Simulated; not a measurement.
**Geometry relaxation of C₂F₆O**

The run: geometry relaxation of C₂F₆O. Method and program: HF/cc-pCVDZ, RHF.

The geometry comes from this level: PBE0-D4/def2-TZVP. Figures and captions count atoms from 1; the log counts them from 0 in places.

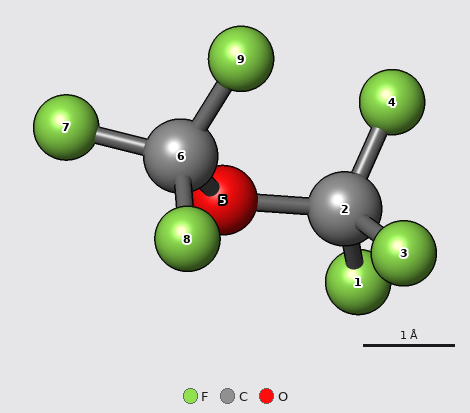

The starting structure (ball-and-stick view, seen at an oblique angle; atoms are numbered from 1 in the order of the input). Bond lengths as drawn: C–F 1.32 to 1.33 Å and C–O 1.37 Å.

### Key numbers

| quantity | value |
| --- | --- |
| outcome | converged |
| total energy | −747.305301 hartree |
| basis functions | 162 |
| largest force | 0.006 eV/Å |
| SCF solution under orbital rotations | stable |
| HOMO | −16.41 eV |
| LUMO | 9.62 eV |
| dipole moment | 0.01 D |
| hardware | 1 thread of Arm Neoverse V2, 24 GiB of memory available, shared host |
| wall time | 11 s |
| peak memory | 0.26 GiB |

### The input
```yaml
crystal:
  periodic: [false, false, false]
  atoms:
    - symbol: F
      position_ang: [2.076690, -0.384510, -0.999750]
    - symbol: C
      position_ang: [0.777760, -0.429490, -0.791080]
    - symbol: F
      position_ang: [0.159870, 0.303300, -1.706270]
    - symbol: F
      position_ang: [0.367380, -1.682330, -0.915040]
    - symbol: O
      position_ang: [0.570650, 0.041580, 0.479900]
    - symbol: C
      position_ang: [-0.682950, 0.436400, 0.870810]
    - symbol: F
      position_ang: [-0.666110, 0.487120, 2.186080]
    - symbol: F
      position_ang: [-0.980110, 1.637760, 0.399820]
    - symbol: F
      position_ang: [-1.623170, -0.409820, 0.475530]
basis:
  gaussian: {orbitals: cc-pCVDZ.json, fitting: {mean_field: cc-pVTZ-jkfit}}
hamiltonian: {xc: hf}
relax: {max_displacement: 0.05}
output: {orbitals: {seedname: orbitals}}
```

Launched with:
```bash
dft run job.yaml --threads 1 --pin off --max-ram 3480MiB --events-out events.jsonl --progress --plain --runs-dir runs
```

### What the program printed
```
The last accepted step is kept in runs//last_step.txt (removed where the run ends without a failure and the disk answers)
Functional definition: HF
  name "HF"
  exchange = exact_x
  correlation = 0
711 factors; integrals over basis functions are off by at most 3.8e0 eV
mean field evaluation 1: about -20327.8691 eV, gradient 6.5e1 eV
mean field evaluation 2: about -20333.1351 eV, gradient 3.8e1 eV
mean field evaluation 4: about -20335.1330 eV, gradient 1.3e0 eV
mean field -20335.13770697 eV, -747.3025270796 hartree, gradient 3.9e-5 eV, S^2 0.000000; 0 other end points of the search recorded, 0 dependent functions left out
the calculation of the forces begins
reference -20335.13770697 eV, -747.3025270796 hartree; 37, 37 occupied and 125, 125 virtual orbitals, 711 factors
relax step   1: F+E_penalty+E_count = -20335.13770697 eV  Δ(F+E_penalty+E_count) = +0.000e0 eV  max|allowed force component| = 1.099e0 eV/Å  Δτ_max = 0.0000 Å  (25 SCF iters, accepted)
these checks for a lower state are left out or cut short: starts, cluster_reference, orbital_swaps, neighbouring_geometries, increment
711 factors; integrals over basis functions are off by at most 3.8e0 eV
mean field evaluation 8: about -20335.1886 eV, gradient 2.8e0 eV
mean field -20335.20522073 eV, -747.3050081648 hartree, gradient 1.3e-5 eV, S^2 0.000000; 0 other end points of the search recorded, 0 dependent functions left out
the calculation of the forces begins
reference -20335.20522073 eV, -747.3050081648 hartree; 37, 37 occupied and 125, 125 virtual orbitals, 711 factors
relax step   2: F+E_penalty+E_count = -20335.20522073 eV  Δ(F+E_penalty+E_count) = -6.751e-2 eV  max|allowed force component| = 3.681e-1 eV/Å  Δτ_max = 0.0156 Å  (22 SCF iters, accepted)
these checks for a lower state are left out or cut short: starts, cluster_reference, orbital_swaps, neighbouring_geometries, increment
711 factors; integrals over basis functions are off by at most 3.8e0 eV
mean field -20335.19930939 eV, -747.3047909270 hartree, gradient 2.0e-5 eV, S^2 0.000000; 0 other end points of the search recorded, 0 dependent functions left out
the calculation of the forces begins
reference -20335.19930939 eV, -747.3047909270 hartree; 37, 37 occupied and 125, 125 virtual orbitals, 711 factors
relax step   3: F+E_penalty+E_count = -20335.19930939 eV  Δ(F+E_penalty+E_count) = +5.911e-3 eV  max|allowed force component| = 3.224e-1 eV/Å  Δτ_max = 0.0500 Å  (23 SCF iters, rejected (line search))
these checks for a lower state are left out or cut short: starts, cluster_reference, orbital_swaps, neighbouring_geometries, increment
711 factors; integrals over basis functions are off by at most 3.8e0 eV
mean field evaluation 16: about -20335.2131 eV, gradient 1.2e-5 eV
mean field -20335.21313819 eV, -747.3052991258 hartree, gradient 1.2e-5 eV, S^2 0.000000; 0 other end points of the search recorded, 0 dependent functions left out
the calculation of the forces begins
reference -20335.21313819 eV, -747.3052991258 hartree; 37, 37 occupied and 125, 125 virtual orbitals, 711 factors
relax step   4: F+E_penalty+E_count = -20335.21313819 eV  Δ(F+E_penalty+E_count) = -7.917e-3 eV  max|allowed force component| = 1.915e-2 eV/Å  Δτ_max = 0.0132 Å  (22 SCF iters, accepted)
these checks for a lower state are left out or cut short: starts, cluster_reference, orbital_swaps, neighbouring_geometries, increment
711 factors; integrals over basis functions are off by at most 3.8e0 eV
mean field -20335.21320250 eV, -747.3053014894 hartree, gradient 1.6e-5 eV, S^2 0.000000; 0 other end points of the search recorded, 0 dependent functions left out
the calculation of the forces begins
reference -20335.21320250 eV, -747.3053014894 hartree; 37, 37 occupied and 125, 125 virtual orbitals, 711 factors
relax step   5: F+E_penalty+E_count = -20335.21320250 eV  Δ(F+E_penalty+E_count) = -6.432e-5 eV  max|allowed force component| = 5.342e-3 eV/Å  Δτ_max = 0.0021 Å  (21 SCF iters, accepted)
```

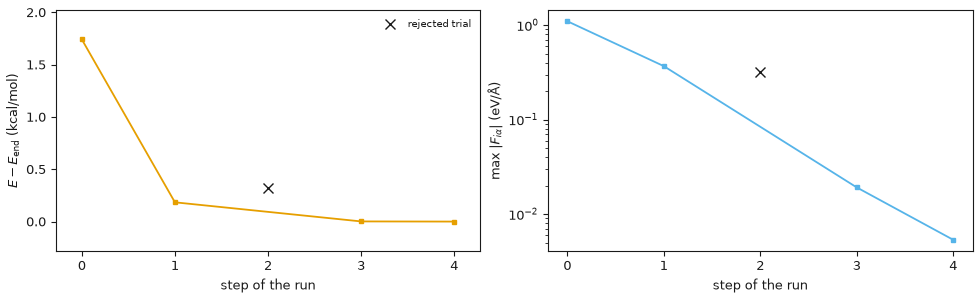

Progress of the relaxation, step by step (the first geometry is step 0 here and step 1 in the log).

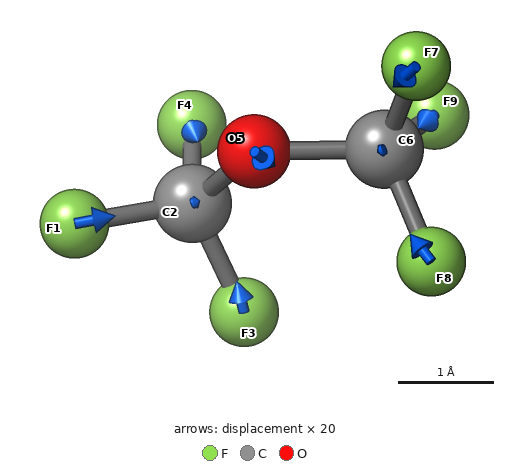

The starting structure with the displacements as blue arrows, magnified 20 times (ball-and-stick view, seen at a tilt). The two geometries are laid on each other by the best rigid fit. The energy falls by 1.74 kcal/mol in 4 geometry steps. The largest force component goes from 1.1 to 0.0053 eV/Å. The line search rejected the trial step at point 2 (counted from 0) and went back. The largest moves after the best rigid fit, 0.023 Å, are those of F1 and F7. Largest moves by element: F 0.023 Å, O 0.021 Å, C 0.005 Å. Distances before and after: C2–F4 1.324 → 1.306 Å, C6–F7 1.316 → 1.299 Å, C2–F3 1.325 → 1.308 Å, C2–O5 1.371 → 1.357 Å. (Atoms are counted from 1 in the order of the input.)

```
711 factors; integrals over basis functions are off by at most 3.8e0 eV
mean field -20335.21320250 eV, -747.3053014894 hartree, gradient 1.6e-5 eV, S^2 0.000000; 1 other end points of the search recorded, 0 dependent functions left out
the calculation of the forces begins
reference -20335.21320250 eV, -747.3053014894 hartree; 37, 37 occupied and 125, 125 virtual orbitals, 711 factors
Total energy: -20335.21320250 eV, -747.3053014894 hartree
Atom 0 at     2.056564    -0.380612    -0.990440 Å, force    -0.004322    -0.000339     0.000264 eV/Å
Atom 1 at     0.774523    -0.428261    -0.787707 Å, force    -0.000090    -0.002353    -0.005223 eV/Å
Atom 2 at     0.164970     0.293190    -1.692311 Å, force    -0.000127     0.002260     0.001056 eV/Å
Atom 3 at     0.371082    -1.664219    -0.908959 Å, force     0.002152     0.000126     0.002636 eV/Å
Atom 4 at     0.554388     0.040364     0.466246 Å, force     0.004055     0.000272     0.003423 eV/Å
Atom 5 at    -0.680080     0.435139     0.867133 Å, force    -0.005342     0.001975     0.000643 eV/Å
Atom 6 at    -0.660014     0.482246     2.164970 Å, force    -0.000493    -0.000004    -0.004317 eV/Å
Atom 7 at    -0.971933     1.620494     0.403654 Å, force     0.002960     0.000245     0.001659 eV/Å
Atom 8 at    -1.609490    -0.398330     0.477415 Å, force     0.001209    -0.002181    -0.000141 eV/Å
Dipole moment:     0.002187     0.000158     0.001840 e Å
```

### Trajectory as extended XYZ (Å, eV, eV/Å), 5 frames, from step=1 to step=5
```
9
Properties=species:S:1:pos:R:3:forces:R:3 step=1 energy=-20335.13771
F     2.0767   -0.3845   -0.9998   -1.0887  -0.0477   0.1177
C     0.7778   -0.4295   -0.7911    0.2618  -0.1695  -0.2417
F     0.1599    0.3033   -1.7063    0.5029  -0.6180   0.8100
F     0.3674   -1.6823   -0.9150    0.3309   1.0995   0.1083
O     0.5706    0.0416    0.4799   -0.8109  -0.0590  -0.6816
C    -0.6829    0.4364    0.8708   -0.2080   0.1735   0.2870
F    -0.6661    0.4871    2.1861   -0.0710  -0.0366  -1.0934
F    -0.9801    1.6378    0.3998    0.2555  -1.0570   0.3849
F    -1.6232   -0.4098    0.4755    0.8275   0.7149   0.3089
9
Properties=species:S:1:pos:R:3:forces:R:3 step=2 energy=-20335.20522
F     2.0617   -0.3827   -0.9960   -0.3662  -0.0162   0.0416
C     0.7748   -0.4276   -0.7870    0.1118  -0.0713  -0.0729
F     0.1605    0.2985   -1.6921    0.1661  -0.1875   0.2503
F     0.3664   -1.6680   -0.9090    0.1203   0.3520   0.0384
O     0.5633    0.0410    0.4737   -0.2968  -0.0217  -0.2495
C    -0.6793    0.4346    0.8673   -0.0590   0.0753   0.1173
F    -0.6648    0.4843    2.1708   -0.0219  -0.0120  -0.3681
F    -0.9731    1.6239    0.3988    0.0878  -0.3370   0.1367
F    -1.6095   -0.4040    0.4733    0.2578   0.2184   0.1062
9
Properties=species:S:1:pos:R:3:forces:R:3 step=3 energy=-20335.19931 accepted=F
F     2.0675   -0.3764   -0.9737    0.0778  -0.0067  -0.0033
C     0.7831   -0.4370   -0.8046   -0.3014   0.1947   0.2320
F     0.1902    0.2757   -1.7250   -0.0656   0.0305  -0.0702
F     0.3952   -1.6756   -0.9261   -0.0512  -0.0846  -0.0193
O     0.5259    0.0383    0.4423    0.2494   0.0182   0.2097
C    -0.6959    0.4433    0.8778    0.1939  -0.2025  -0.3224
F    -0.6414    0.4802    2.1731    0.0092   0.0130   0.0765
F    -0.9857    1.6326    0.4294   -0.0348   0.0783  -0.0531
F    -1.6389   -0.3811    0.5067   -0.0773  -0.0409  -0.0500
9
Properties=species:S:1:pos:R:3:forces:R:3 step=4 energy=-20335.21314
F     2.0570   -0.3802   -0.9884   -0.0143  -0.0039  -0.0119
C     0.7744   -0.4283   -0.7882    0.0089  -0.0029  -0.0124
F     0.1659    0.2929   -1.6942    0.0084  -0.0131   0.0191
F     0.3717   -1.6648   -0.9094    0.0022   0.0153  -0.0020
O     0.5532    0.0403    0.4653    0.0014   0.0001   0.0012
C    -0.6806    0.4352    0.8671   -0.0110   0.0027   0.0107
F    -0.6579    0.4820    2.1651   -0.0144   0.0018  -0.0122
F    -0.9724    1.6210    0.4043   -0.0003  -0.0152   0.0036
F    -1.6112   -0.3981    0.4786    0.0191   0.0151   0.0040
9
Properties=species:S:1:pos:R:3:forces:R:3 step=5 energy=-20335.21320
F     2.0566   -0.3806   -0.9904   -0.0043  -0.0003   0.0003
C     0.7745   -0.4283   -0.7877   -0.0001  -0.0024  -0.0052
F     0.1650    0.2932   -1.6923   -0.0001   0.0023   0.0011
F     0.3711   -1.6642   -0.9090    0.0022   0.0001   0.0026
O     0.5544    0.0404    0.4662    0.0041   0.0003   0.0034
C    -0.6801    0.4351    0.8671   -0.0053   0.0020   0.0006
F    -0.6600    0.4822    2.1650   -0.0005   0.0000  -0.0043
F    -0.9719    1.6205    0.4037    0.0030   0.0002   0.0017
F    -1.6095   -0.3983    0.4774    0.0012  -0.0022  -0.0001
```

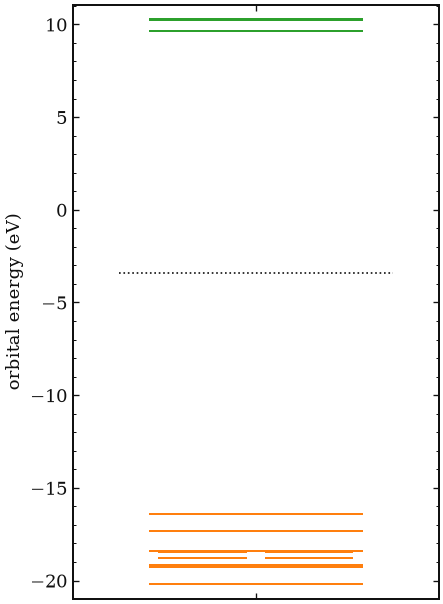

Orbital energies near the frontier; the dotted line parts filled from empty levels, and levels within 0.02 eV of each other stand side by side. Highest filled −16.41 eV, lowest empty 9.62 eV, 26.03 eV apart.
